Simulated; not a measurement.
BH2F2: several calculations on one system

**1. Relaxation**

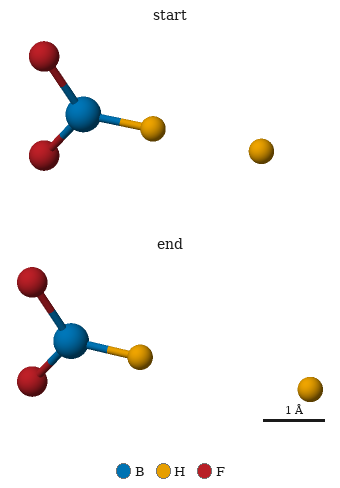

The structure of BH2F2 (multiplicity 2) before (top) and after (bottom) a relaxation, at one scale.

Style: ball-and-stick. Shown from a free direction.

The run was meant to prepare an end point of a later path (reaction) calculation, from a guessed geometry; whether the relaxed structure still is that end point isn't judged here.

These are results of UKS B3LYP/def2-SVP, not measurements. (collinear spin; force threshold 0.03 eV/Å; at most 50 steps)

What changed between the two?

The largest move after the best rigid fit is that of an H atom, 0.83 Å. Largest moves by element: H 0.83 Å, F 0.21 Å, B 0.21 Å. After 8 accepted moves (10 points after the start) the energy has fallen by 4.31 kJ/mol. Largest force component: 0.24 eV/Å at the start, 0.014 eV/Å at the end. The line search rejected the trial steps at points 1, 7 of the run, counted from 0. The run took 18 s on 1 thread of Arm Neoverse V1 (shared host), peak memory 0.11 GiB.

**2. Relaxation**

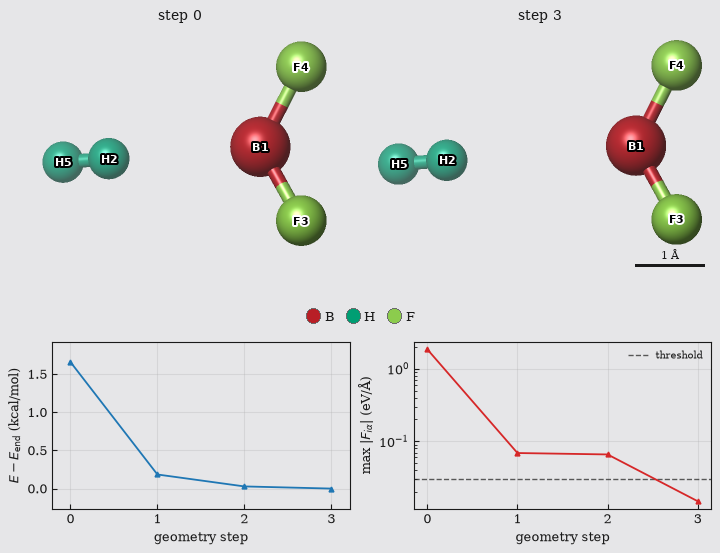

First and last geometry of a relaxation of BH2F2 (multiplicity 2), with the history of the run. A ball-and-stick model, seen at a tilt.

The run was meant to prepare an end point of a later path (reaction) calculation, from a guessed geometry; whether the relaxed structure still is that end point isn't judged here.

All numbers below come from UKS B3LYP/def2-SVP. Set-up: collinear spin; force threshold 0.03 eV/Å; at most 50 steps.

> Did the run converge, and what did it change?

It converged. H5 moves most after the best rigid fit: 0.39 Å. By element the largest moves are H 0.39 Å, B 0.25 Å, F 0.24 Å. Among the contacts that change: H2–H5 0.721 → 0.762 Å. Over 3 geometry steps the energy falls by 1.66 kcal/mol. Largest force component: 1.8 eV/Å at the start, 0.015 eV/Å at the end. Cost: 7.5 s on 1 thread of Arm Neoverse V1, on a shared host, peak memory 0.11 GiB.

Limits of the set-up: the start holds two separate molecules, 2.4 Å apart at their closest, whose relative position is a soft coordinate and is computed without a dispersion correction.

**3. Path**

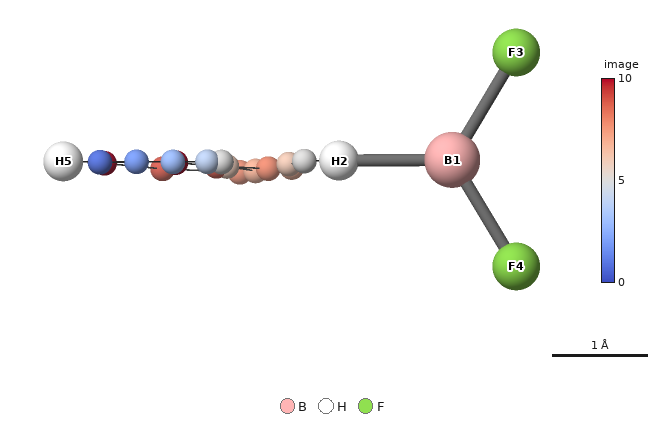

A search for the minimum-energy path of BH$_{2}$F$_{2}$ (multiplicity 2), made up at the start of BHF2 and H by the nudged elastic band. Images are numbered from 0 (start) to 10 (end). The start is drawn whole; smaller spheres mark the moving atoms (H) in the later images, joined by lines and coloured by the number of the image. The picture is a ball-and-stick view, seen face on.

Theory: UKS B3LYP/def2-SVP. Settings: 9 movable images; climbing image; force threshold 0.05 eV/Å; iteration limit 60; starting path through a guess of the saddle point.

> What moves, how far, and at what cost in energy?

A hydrogen atom shifts from one atom to another. Breaking: B1–H2 (1.20 → 1.59 at the top → 2.99 Å). Forming: H2–H5 (2.91 → 0.89 at the top → 0.76 Å). The energy climbs by 41.4 kJ/mol to image 5 and then falls by 19.7 kJ/mol, so the end point sits at +21.7 kJ/mol. The band converged in 33 iterations. The largest component of the band force went from 2.2 to 0.05 eV/Å. The climbing image converged on the top of the path. Its vibrational analysis gives one imaginary mode (816i cm⁻¹), as a transition state must have.

Limits of the set-up: the start holds two separate molecules, 2.9 Å apart at their closest, whose relative position is a soft coordinate and is computed without a dispersion correction.
